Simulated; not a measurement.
# Run report: NF$_{3}$, frequency calculation

The run: frequency calculation of NF$_{3}$. Method and program: HF/3-21G, RHF.

The geometry was optimised with HF/3-21G. Figures and captions count atoms from 1; the log counts them from 0 in places.

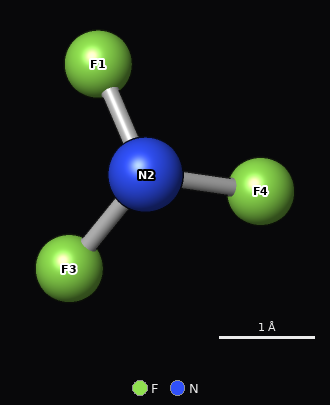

*The input geometry (ball-and-stick view, seen on its broad side; atoms are numbered from 1 in the order of the input).*

Bond lengths as drawn: F–N 1.40 Å.

### The input
```yaml
crystal:
  periodic: [false, false, false]
  atoms:
    - {symbol: F, position_ang: [0.628399, 0.000787, 1.097307]}
    - {symbol: "N", position_ang: [0.369404, -0.077510, -0.278297]}
    - {symbol: F, position_ang: [-0.655569, -1.033160, -0.319020]}
    - {symbol: F, position_ang: [-0.342234, 1.109894, -0.499991]}
basis:
  gaussian: {orbitals: 3-21G.json}
hamiltonian: {xc: hf}
phonons: {temperatures: {t_min: 298.15, t_max: 298.15, t_step: 1}}
```

Run on 1 thread of Arm Neoverse V1, 24 GiB of memory available, shared host.

Run as:
```bash
dft run in.yaml --threads 1 --pin off --max-ram 3480MiB --events-out events.jsonl --progress --plain --runs-dir runs
```

### What the program printed
```
Functional definition: HF
  name "HF"
  exchange = exact_x
  correlation = 0
432 factors; integrals over basis functions are off by at most 3.5e-5 eV
mean field evaluation 1: about -9535.8295 eV, gradient 4.6e1 eV
mean field evaluation 2: about -9535.9863 eV, gradient 4.6e1 eV
mean field evaluation 4: about -9541.0837 eV, gradient 4.5e0 eV
mean field evaluation 8: about -9541.2019 eV, gradient 3.5e-1 eV
mean field -9541.20297568 eV, -350.6327420964 hartree, gradient 1.4e-5 eV, S^2 0.000000; 0 other end points of the search recorded, 0 dependent functions left out
the calculation of the forces begins
reference -9541.20297568 eV, -350.6327420964 hartree; 17, 17 occupied and 19, 19 virtual orbitals, 432 factors
these checks for a lower state are left out or cut short: stability, starts, cluster_reference, orbital_swaps, neighbouring_geometries, increment
432 factors; integrals over basis functions are off by at most 3.5e-5 eV
mean field evaluation 16: about -9541.0036 eV, gradient 8.3e-4 eV
mean field -9541.20295498 eV, -350.6327413358 hartree, gradient 2.2e-6 eV, S^2 0.000000; 0 other end points of the search recorded, 0 dependent functions left out
the calculation of the forces begins
reference -9541.20295498 eV, -350.6327413358 hartree; 17, 17 occupied and 19, 19 virtual orbitals, 432 factors
these checks for a lower state are left out or cut short: stability, starts, cluster_reference, orbital_swaps, neighbouring_geometries, increment
432 factors; integrals over basis functions are off by at most 3.5e-5 eV
mean field evaluation 32: about -9541.2030 eV, gradient 2.2e-6 eV
mean field -9541.20295334 eV, -350.6327412757 hartree, gradient 2.2e-6 eV, S^2 0.000000; 0 other end points of the search recorded, 0 dependent functions left out
the calculation of the forces begins
reference -9541.20295334 eV, -350.6327412757 hartree; 17, 17 occupied and 19, 19 virtual orbitals, 432 factors
these checks for a lower state are left out or cut short: stability, starts, cluster_reference, orbital_swaps, neighbouring_geometries, increment
432 factors; integrals over basis functions are off by at most 3.5e-5 eV
mean field -9541.20295501 eV, -350.6327413371 hartree, gradient 2.2e-6 eV, S^2 0.000000; 0 other end points of the search recorded, 0 dependent functions left out
the calculation of the forces begins
reference -9541.20295501 eV, -350.6327413371 hartree; 17, 17 occupied and 19, 19 virtual orbitals, 432 factors
these checks for a lower state are left out or cut short: stability, starts, cluster_reference, orbital_swaps, neighbouring_geometries, increment
432 factors; integrals over basis functions are off by at most 3.5e-5 eV
mean field -9541.20295523 eV, -350.6327413450 hartree, gradient 2.2e-6 eV, S^2 0.000000; 0 other end points of the search recorded, 0 dependent functions left out
the calculation of the forces begins
reference -9541.20295523 eV, -350.6327413450 hartree; 17, 17 occupied and 19, 19 virtual orbitals, 432 factors
these checks for a lower state are left out or cut short: stability, starts, cluster_reference, orbital_swaps, neighbouring_geometries, increment
432 factors; integrals over basis functions are off by at most 3.5e-5 eV
mean field -9541.20286542 eV, -350.6327380447 hartree, gradient 2.2e-6 eV, S^2 0.000000; 0 other end points of the search recorded, 0 dependent functions left out
the calculation of the forces begins
reference -9541.20286542 eV, -350.6327380447 hartree; 17, 17 occupied and 19, 19 virtual orbitals, 432 factors
these checks for a lower state are left out or cut short: stability, starts, cluster_reference, orbital_swaps, neighbouring_geometries, increment
432 factors; integrals over basis functions are off by at most 3.5e-5 eV
mean field evaluation 64: about -9541.2029 eV, gradient 6.6e-3 eV
mean field -9541.20286384 eV, -350.6327379865 hartree, gradient 2.2e-6 eV, S^2 0.000000; 0 other end points of the search recorded, 0 dependent functions left out
the calculation of the forces begins
reference -9541.20286384 eV, -350.6327379865 hartree; 17, 17 occupied and 19, 19 virtual orbitals, 432 factors
these checks for a lower state are left out or cut short: stability, starts, cluster_reference, orbital_swaps, neighbouring_geometries, increment
432 factors; integrals over basis functions are off by at most 3.5e-5 eV
mean field -9541.20284032 eV, -350.6327371220 hartree, gradient 2.2e-6 eV, S^2 0.000000; 0 other end points of the search recorded, 0 dependent functions left out
the calculation of the forces begins
reference -9541.20284032 eV, -350.6327371220 hartree; 17, 17 occupied and 19, 19 virtual orbitals, 432 factors
these checks for a lower state are left out or cut short: stability, starts, cluster_reference, orbital_swaps, neighbouring_geometries, increment
432 factors; integrals over basis functions are off by at most 3.5e-5 eV
mean field -9541.20283890 eV, -350.6327370698 hartree, gradient 2.2e-6 eV, S^2 0.000000; 0 other end points of the search recorded, 0 dependent functions left out
the calculation of the forces begins
reference -9541.20283890 eV, -350.6327370698 hartree; 17, 17 occupied and 19, 19 virtual orbitals, 432 factors
these checks for a lower state are left out or cut short: stability, starts, cluster_reference, orbital_swaps, neighbouring_geometries, increment
432 factors; integrals over basis functions are off by at most 3.5e-5 eV
mean field evaluation 96: about -9541.2028 eV, gradient 1.6e-6 eV
mean field -9541.20284065 eV, -350.6327371342 hartree, gradient 2.2e-6 eV, S^2 0.000000; 0 other end points of the search recorded, 0 dependent functions left out
the calculation of the forces begins
reference -9541.20284065 eV, -350.6327371342 hartree; 17, 17 occupied and 19, 19 virtual orbitals, 432 factors
these checks for a lower state are left out or cut short: stability, starts, cluster_reference, orbital_swaps, neighbouring_geometries, increment
432 factors; integrals over basis functions are off by at most 3.5e-5 eV
mean field -9541.20284233 eV, -350.6327371961 hartree, gradient 2.2e-6 eV, S^2 0.000000; 0 other end points of the search recorded, 0 dependent functions left out
the calculation of the forces begins
reference -9541.20284233 eV, -350.6327371961 hartree; 17, 17 occupied and 19, 19 virtual orbitals, 432 factors
these checks for a lower state are left out or cut short: stability, starts, cluster_reference, orbital_swaps, neighbouring_geometries, increment
432 factors; integrals over basis functions are off by at most 3.5e-5 eV
mean field -9541.20291834 eV, -350.6327399895 hartree, gradient 2.2e-6 eV, S^2 0.000000; 0 other end points of the search recorded, 0 dependent functions left out
the calculation of the forces begins
reference -9541.20291834 eV, -350.6327399895 hartree; 17, 17 occupied and 19, 19 virtual orbitals, 432 factors
these checks for a lower state are left out or cut short: stability, starts, cluster_reference, orbital_swaps, neighbouring_geometries, increment
432 factors; integrals over basis functions are off by at most 3.5e-5 eV
mean field -9541.20292033 eV, -350.6327400626 hartree, gradient 2.2e-6 eV, S^2 0.000000; 0 other end points of the search recorded, 0 dependent functions left out
the calculation of the forces begins
reference -9541.20292033 eV, -350.6327400626 hartree; 17, 17 occupied and 19, 19 virtual orbitals, 432 factors
these checks for a lower state are left out or cut short: stability, starts, cluster_reference, orbital_swaps, neighbouring_geometries, increment
432 factors; integrals over basis functions are off by at most 3.5e-5 eV
mean field evaluation 128: about -9541.0034 eV, gradient 9.3e-4 eV
mean field -9541.20292725 eV, -350.6327403166 hartree, gradient 2.2e-6 eV, S^2 0.000000; 0 other end points of the search recorded, 0 dependent functions left out
the calculation of the forces begins
reference -9541.20292725 eV, -350.6327403166 hartree; 17, 17 occupied and 19, 19 virtual orbitals, 432 factors
these checks for a lower state are left out or cut short: stability, starts, cluster_reference, orbital_swaps, neighbouring_geometries, increment
432 factors; integrals over basis functions are off by at most 3.5e-5 eV
mean field -9541.20292733 eV, -350.6327403198 hartree, gradient 2.2e-6 eV, S^2 0.000000; 0 other end points of the search recorded, 0 dependent functions left out
the calculation of the forces begins
reference -9541.20292733 eV, -350.6327403198 hartree; 17, 17 occupied and 19, 19 virtual orbitals, 432 factors
Total energy: -9541.20297568 eV, -350.6327420964 hartree
Atom 0 at     0.628399     0.000787     1.097307 Å, force     0.000321    -0.000043     0.000096 eV/Å
Atom 1 at     0.369404    -0.077510    -0.278297 Å, force    -0.000430     0.000146     0.000363 eV/Å
Atom 2 at    -0.655569    -1.033160    -0.319020 Å, force    -0.000001    -0.000301    -0.000209 eV/Å
Atom 3 at    -0.342234     1.109894    -0.499991 Å, force     0.000110     0.000198    -0.000251 eV/Å
Dipole moment:     0.071952    -0.015099    -0.054208 e Å
Vibrations: 483.26 483.26 627.85 1085.56 1135.09 1135.09 cm⁻¹, zero-point energy 0.306867 eV
```

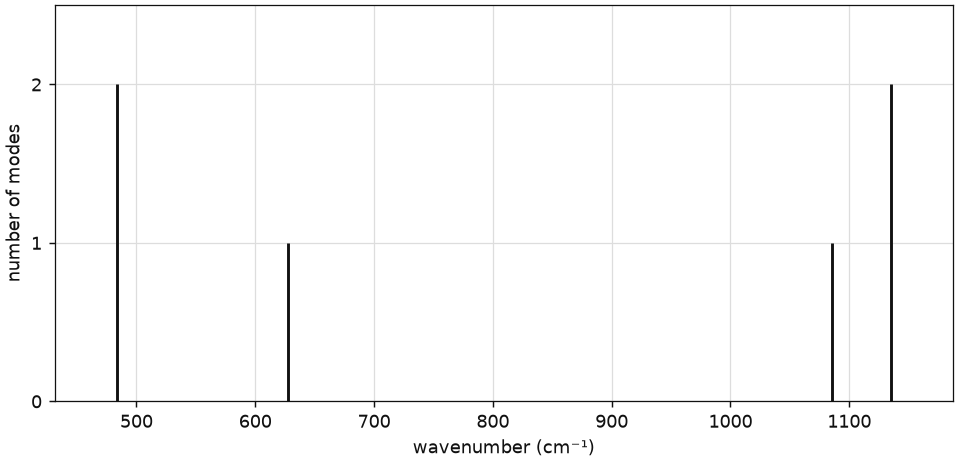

*Harmonic vibrational wavenumbers from the force constants; neighbouring modes closer than 3 cm⁻¹ are counted in one stick.*

6 modes from 483 to 1135 cm⁻¹, none imaginary.

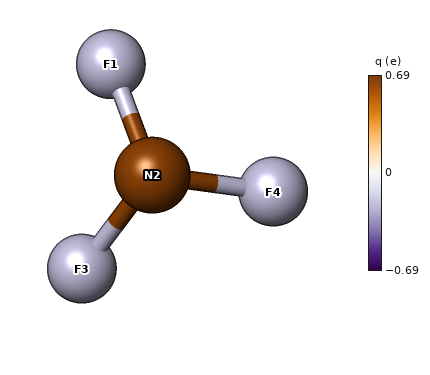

*Mulliken charges, as the colour of each atom (ball-and-stick view, seen at a tilt; atoms are numbered from 1 in the order of the input).*

By element: F −0.22 and N +0.65 e.

### Summary

- outcome: converged
- total energy: −350.632742 hartree
- basis functions: 36
- largest force: 0.001 eV/Å
- zero-point energy: 0.011277 hartree
- dipole moment: 0.44 D
- wavenumbers, lowest and highest: 483 and 1135 cm⁻¹
- wall time: 2.6 s
- peak memory: 0.082 GiB
